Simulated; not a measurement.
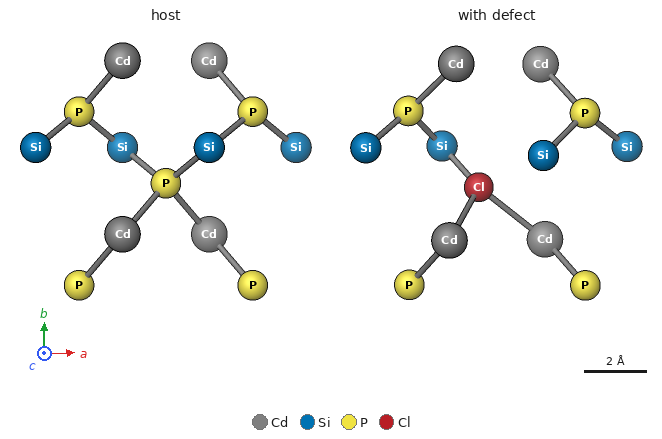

Left: perfect CdSiP2. Right: the same region with one point defect, after relaxing the atoms in a supercell of 64 sites. The picture is a ball-and-stick view of the atoms within 4.6 Å of one point, in a slice 4.2 Å thick across the line of sight, seen along the c axis.

Theory: DFT, PBEsol, PAW, plane waves. Settings: plane-wave cutoff 420 eV; k-point mesh 1 × 1 × 1; mesh shifted by (0.25, 0.25, 0.25); no spin polarisation. Fermi-Dirac smearing of 0.01 eV. The axes drawn are those of the host's conventional cell.

What kind of defect was made?

Answer. A phosphorus atom is replaced by chlorine.

The charge state of the cell is 0.

What does the relaxation do around it?

Answer. In the host the P atom has 2 Si at 2.25 Å, 2 Cd at 2.54 Å; the Cl atom ends with 1 Si at 2.13 Å. Of the host's atoms, a silicon atom moves furthest from its site, by 0.48 Å. The Cl atom itself moves 0.76 Å from where it was put.

Run time: the PBEsol relaxation behind this (64 atoms in its input) took 9 s (wall time) on one NVIDIA GB200 GPU, with 8 threads of Arm Neoverse V2. The machine was shared with other jobs. The program was a development build.
